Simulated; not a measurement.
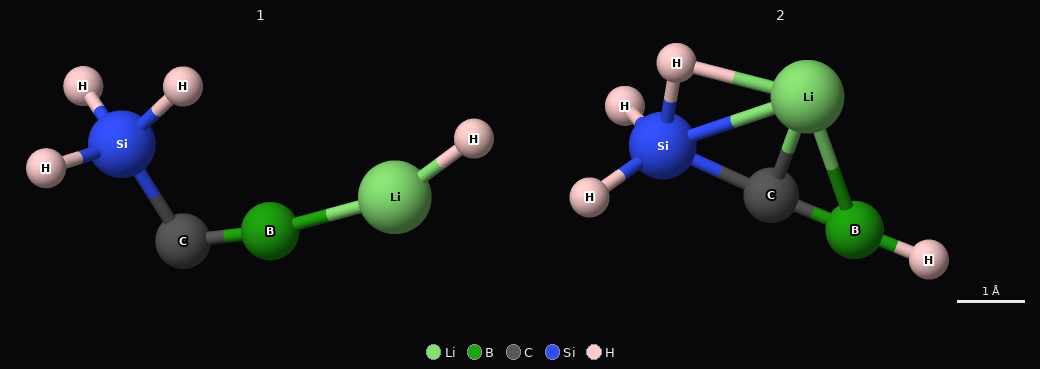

Two geometries of CH4BLiSi, drawn at one scale. One is the start of a relaxation, the other its converged end. Style: ball-and-stick. Shown at a tilt.

These are results of RKS PBE-D4/def2-SVP, not measurements. (force threshold 0.03 eV/Å; at most 250 steps)

> Which of the two is the end point?

Structure 2 is the relaxed one. After 24 geometry steps the energy has fallen by 6.323 eV. The largest force component goes from 0.93 to 0.027 eV/Å. An H atom moves most after the best rigid fit: 2.44 Å. Largest moves by element: H 2.44 Å, Li 2.27 Å, C 1.39 Å, B 0.98 Å, Si 0.32 Å. Some distances before and after: B–H 3.650 → 1.198 Å, H–Li 1.590 → 3.294 Å, Li–Si 4.222 → 2.547 Å, H–Li 3.586 → 2.036 Å. New bonds form: B–H (3.65 → 1.20 Å), C–Li (3.50 → 1.98 Å), Li–Si (4.22 → 2.55 Å). Bonds break: H–Li (1.59 → 3.29 Å). Among the angles between lasting bonds that change: Li–B–C 170.9° → 53.7°, B–C–Si 105.5° → 177.7°, C–Si–H 109.9° → 103.7°. Cost: 52 s on 2 threads of Arm Neoverse V1, on a shared host.
